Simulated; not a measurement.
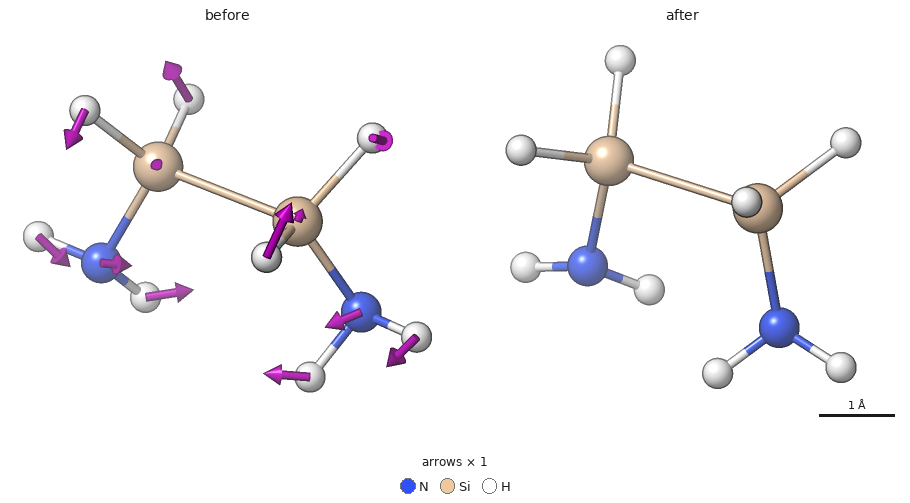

The structure of Si$_{2}$N$_{2}$H$_{8}$ (coarse preliminary run) before (left) and after (right) a relaxation, at one scale. The purple arrows give the displacements, at their true length.

Style: ball-and-stick. Shown at a tilt.

The start comes from a force field.

These are results of RKS PBE-D4/def2-SVP, not measurements.

Input
```yaml
crystal:
  periodic: [false, false, false]
  atoms:
    - {symbol: N, position_ang: [-1.338900, 1.473300, -0.165300]}
    - {symbol: Si, position_ang: [0.209000, 1.267700, 0.374000]}
    - {symbol: Si, position_ang: [0.747400, -1.011400, 0.415900]}
    - {symbol: N, position_ang: [0.154000, -1.866100, -0.873700]}
    - {symbol: H, position_ang: [-1.453600, 1.179800, -1.155700]}
    - {symbol: H, position_ang: [-1.568000, 2.534500, -0.219100]}
    - {symbol: H, position_ang: [1.083000, 2.007400, -0.591700]}
    - {symbol: H, position_ang: [0.357600, 1.926900, 1.699800]}
    - {symbol: H, position_ang: [0.242000, -1.649800, 1.684900]}
    - {symbol: H, position_ang: [2.245500, -1.230400, 0.385000]}
    - {symbol: H, position_ang: [-0.944100, -1.835100, -0.759000]}
    - {symbol: H, position_ang: [0.343300, -2.852200, -0.761100]}
basis:
  gaussian: {orbitals: def2-SVP}
hamiltonian: {xc: pbe, dispersion: d4}
relax: {f_tol: 0.03, max_steps: 200}
```

Q: Summarise the run.

A: The largest move after the best rigid fit is that of H9, 0.83 Å. By element the largest moves are H 0.83 Å, N 0.54 Å, Si 0.19 Å. Some distances before and after: N1–Si2 1.652 → 1.761 Å, Si3–N4 1.657 → 1.761 Å, N4–H11 1.105 → 1.026 Å, N1–H6 1.087 → 1.025 Å. Bond angles that change, for instance: Si2–Si3–N4 113.9° → 101.3°, N1–Si2–H7 105.9° → 117.0°, Si2–N1–H6 109.6° → 119.3°. Among other motions, groups turn about Si2–Si3 by about 45°. After 13 geometry steps the energy has fallen by 0.922 eV. Largest force component: 4.3 eV/Å at the start, 0.019 eV/Å at the end. The run took roughly 60 core-seconds on a shared host.
